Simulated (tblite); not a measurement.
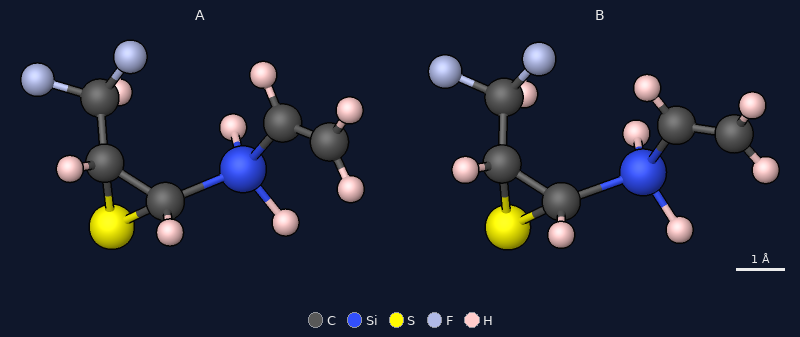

Two geometries of C5H8F2SSi, drawn at one scale. One is the start of a relaxation, the other its converged end. The picture is a ball-and-stick view, seen at a tilt.

The calculation used tblite 0.8.0, GFN2-xTB geometry optimisation, gas phase. 

Question: Which one is relaxed?

Answer: Structure B is the relaxed one. An H atom moves most after the best rigid fit: 0.67 Å. By element the largest moves are H 0.67 Å, F 0.24 Å, C 0.23 Å, S 0.16 Å, Si 0.08 Å. Near-neighbour distances that change, for instance: C–S 1.719 → 1.815 Å, C–S 1.723 → 1.795 Å, C–Si 1.838 → 1.879 Å, C–Si 1.865 → 1.905 Å. Among the angles between lasting bonds that change: C–C–C 125.2° → 120.2°, C–Si–H 109.8° → 105.2°, C–Si–C 111.3° → 107.1°. Groups turn about C–Si by about 30°. Over 105 geometry steps the energy falls by 29.1 kJ/mol.

The GFN2-xTB geometry optimisation behind this (17 atoms in its input) took 1.5 s of wall time on one thread of Arm Neoverse N1, with a peak memory of 0.18 GiB. The host was shared, so the time is rough.
